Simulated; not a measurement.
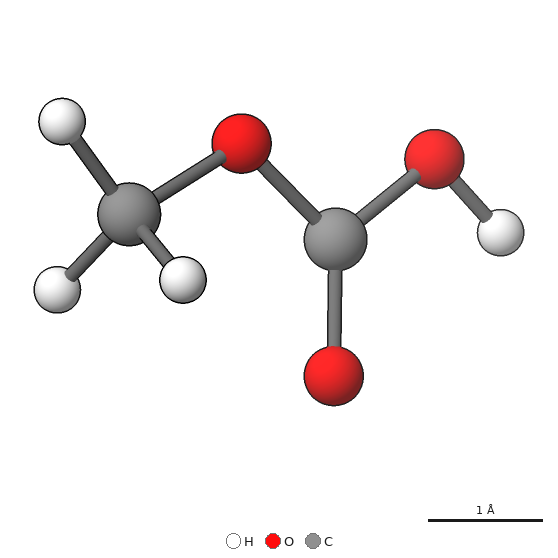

The picture shows the input geometry.

Input file:

```yaml
crystal:
  periodic: [false, false, false]
  atoms:
    - {symbol: H, position_ang: [-1.616398, -1.383599, -1.774396]}
    - {symbol: O, position_ang: [0.428930, -1.294187, -0.741443]}
    - {symbol: C, position_ang: [-0.476109, -0.516894, -0.602452]}
    - {symbol: O, position_ang: [-0.479030, 0.553067, 0.176913]}
    - {symbol: C, position_ang: [0.729547, 0.762192, 0.901373]}
    - {symbol: O, position_ang: [-1.657711, -0.595934, -1.219312]}
    - {symbol: H, position_ang: [1.568254, 0.894708, 0.217125]}
    - {symbol: H, position_ang: [0.934379, -0.084589, 1.557254]}
    - {symbol: H, position_ang: [0.568038, 1.665335, 1.484936]}
basis:
  gaussian: {orbitals: def2-TZVP}
hamiltonian: {xc: pbe0, dispersion: d4}
phonons: {temperatures: {t_min: 298.15, t_max: 900, t_step: 200}}
```

Result (its end):

```
mean field -8275.23272595 eV, -304.1091935244 hartree, gradient 2.1e-6 eV, S^2 0.000000; 0 other end points of the search recorded, 0 dependent functions left out
the calculation of the forces begins
reference -8275.23275037 eV, -304.1091944218 hartree; 20, 20 occupied and 159, 159 virtual orbitals, 989 factors
these checks for a lower state are left out or cut short: stability, starts, cluster_reference, orbital_swaps, neighbouring_geometries, increment
989 factors; their error is unknown
mean field -8275.23271786 eV, -304.1091932272 hartree, gradient 2.1e-6 eV, S^2 0.000000; 0 other end points of the search recorded, 0 dependent functions left out
the calculation of the forces begins
reference -8275.23274227 eV, -304.1091941243 hartree; 20, 20 occupied and 159, 159 virtual orbitals, 989 factors
Total energy: -8275.34384887 eV, -304.1132772165 hartree
Atom 0 at    -1.616398    -1.383599    -1.774396 Å, force     0.000140     0.000356     0.000167 eV/Å
Atom 1 at     0.428930    -1.294187    -0.741443 Å, force     0.000179    -0.000317     0.000279 eV/Å
Atom 2 at    -0.476109    -0.516894    -0.602452 Å, force     0.000326     0.000627    -0.000513 eV/Å
Atom 3 at    -0.479030     0.553067     0.176913 Å, force     0.000863    -0.000216     0.000515 eV/Å
Atom 4 at     0.729547     0.762192     0.901373 Å, force    -0.000872    -0.000311    -0.000450 eV/Å
Atom 5 at    -1.657711    -0.595934    -1.219312 Å, force    -0.000689    -0.000342    -0.000079 eV/Å
Atom 6 at     1.568254     0.894708     0.217125 Å, force    -0.000024    -0.000217     0.000097 eV/Å
Atom 7 at     0.934379    -0.084589     1.557254 Å, force     0.000214     0.000079    -0.000105 eV/Å
Atom 8 at     0.568038     1.665335     1.484936 Å, force    -0.000138     0.000341     0.000089 eV/Å
Dipole moment:     0.003608     0.102635     0.076672 e Å
Vibrations: 123.82 179.25 298.44 533.56 558.20 676.68 816.61 935.32 1131.79 1182.44 1223.19 1229.36 1419.53 1480.82 1488.65 1496.35 1848.88 3070.58 3150.23 3183.45 3839.34 cm⁻¹, zero-point energy 1.851487 eV
```

Timing: the PBE0-D4/def2-TZVP vibrational analysis behind this (9 atoms in its input) took 79 s of wall time on 4 threads (processor not recorded). The program was a development build.
